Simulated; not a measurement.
The crystal is Ge7H (hydrogen-terminated (111) film, 14 layers).

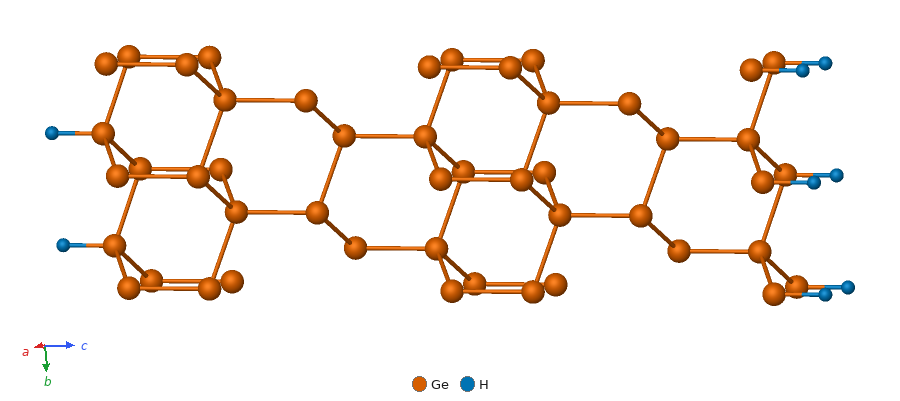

The structure (germanium orange, hydrogen blue). 1×2×1 cells are drawn. Some periodic images of atoms are drawn too.

The cell holds 16 atoms: 14 Ge and 2 H. Its edges and angles: a = 4.001 Å, b = 4.001 Å, c = 70.100 Å, α = 90.0°, β = 90.0°, γ = 120.0°. It derives from Ge. Vacuum lies along c.

```
Ge H
1.0
     4.00081    0.00000    0.00000
    -2.00041    3.46480    0.00000
     0.00000    0.00000   70.10000
Ge H
14 2
Cartesian
  0.0000 2.3099 24.8717
  0.0000 0.0000 25.6537
  0.0000 0.0000 28.0983
  2.0004 1.1549 28.9163
  2.0004 1.1549 31.3688
  0.0000 2.3099 32.1869
  0.0000 2.3099 34.6409
  0.0000 0.0000 35.4591
  0.0000 0.0000 37.9131
  2.0004 1.1549 38.7312
  2.0004 1.1549 41.1837
  0.0000 2.3099 42.0017
  0.0000 2.3099 44.4463
  0.0000 0.0000 45.2283
  0.0000 2.3099 23.3188
  0.0000 0.0000 46.7812
```

The structure was relaxed with PBEsol (ions only). The runs that relaxed it are not among those shown.

Gaps computed with an electronic-structure code without a self-energy: PBEsol 0.23 eV and PBEsol+SOC 0.13 eV.

Question: Estimate the G0W0@PBEsol gap with 6×6×1 mesh, 1433 empty bands, screening to 75 eV, PAW set soft_1 files.

About 0.72 eV: on its mesh the run moves the gap from 0.23 eV by +0.49 eV. Spin-orbit coupling is not in that value; its −0.10 eV at the PBEsol level would bring it to about 0.62 eV. Bands and cutoff are finite, so the gap is not at the basis limit. The miss can reach some tenths of an eV and take either sign; the mesh is an error of its own. In a film the band edges may be surface states, so its gap need not approach the bulk's. At these cutoffs the gaps of films stand short of the band limit, often by tenths of an eV, while the trend with thickness is less touched. In a film the band edges may be surface states, so its gap need not approach the bulk's. At these cutoffs the gaps of films stand short of the band limit, often by tenths of an eV, while the trend with thickness is less touched. The mesh in the plane is coarse for a sheet; gap and any exciton binding can still move on denser ones. The many-body steps are scalar-relativistic: spin-orbit coupling is not in them.

Run times and hardware (Ge7H, 16 atoms, k-mesh 6×6×1, cutoff 420 eV), all on 1 × NVIDIA H100 80GB HBM3 (shared by up to 6 runs) with 3 threads of AMD EPYC 7R13 (Zen 3), shared host:

| run | level | empty bands | screening cutoff | frequencies | wall time |
| --- | --- | --- | --- | --- | --- |
| SCF and bands | PBEsol | – | – | – | 13 s |
| G0W0 | PBEsol | 1433 | 75 eV | contour deformation | 2.3 min |
| SCF and bands | PBEsol, spin-orbit | – | – | – | 19 s |

[Paths, hosts, dates, memory and timing lines, banners, echoed tables and standing remarks are left out of the program output.]

[Logs are printed without paths, hosts, clocks, repeated set-up lines and the standing remarks that a program may print on its own settings, such as how far it seeks lower states.]

[Runs of the session that timed out or met a known fault of the program may be left out.]

[Cells called generated may have been cut or substituted from an entry of the Crystallography Open Database or the Materials Project.]

[Hosts, paths, dates, database ids (printed as entryN), source tags and the programs' standing remarks are cut or masked in the printed files.]
